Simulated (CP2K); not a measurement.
# Isocyanoacetylene: bond lengths and angles

Isocyanoacetylene (C₃HN), its geometry optimised with PBE in CP2K. Hydrogen atoms carry no label.

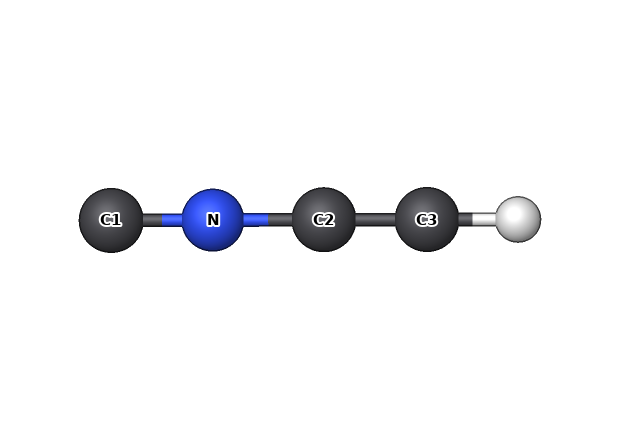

All atoms other than hydrogen lie in one plane, to within 0.01 Å. Among the bonds without hydrogen the shortest is a C–N bond with 1.195 Å, the longest an N–C bond with 1.308 Å.

```
 bond  length (Å)
 C1–N       1.195
 N–C2       1.308
C2–C3       1.214
```

| angle | degrees |
| --- | --- |
| C1–N–C2 | 180.0 |
| N–C2–C3 | 179.9 |

The run (CP2K, relaxation, PBE, C3HN, 5 atoms, basis TZV2P-MOLOPT) took 3.2 min on 2 threads of Arm Neoverse V1, shared host.
